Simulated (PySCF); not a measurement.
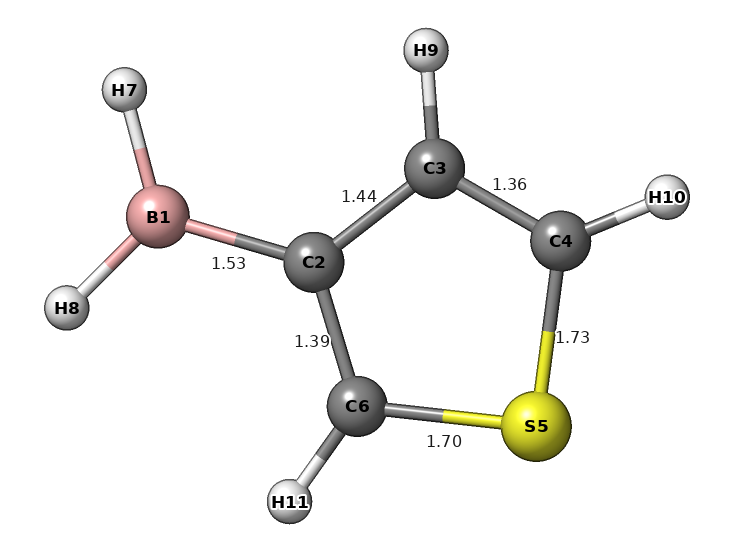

Bond lengths are marked in Å; every bond is drawn as one stick. The computed structure is the end point of a PBE0-D3(BJ)/def2-SVP optimisation. No frequency run is at hand to confirm it as a minimum.

### Which of the marked bonds are single, double, triple or aromatic?

B1–C2 single; C2–C3 aromatic; C2–C6 aromatic; C3–C4 aromatic; C4–S5 aromatic; S5–C6 aromatic.

### Give the structure as SMILES.

Bc1ccsc1

Run time: the PBE0-D3(BJ)/def2-SVP geometry optimisation behind this (11 atoms in its input) took 46 s (wall time) on one thread of Arm Neoverse N1, with a peak memory of 0.47 GiB. The host was shared, so the time is rough.
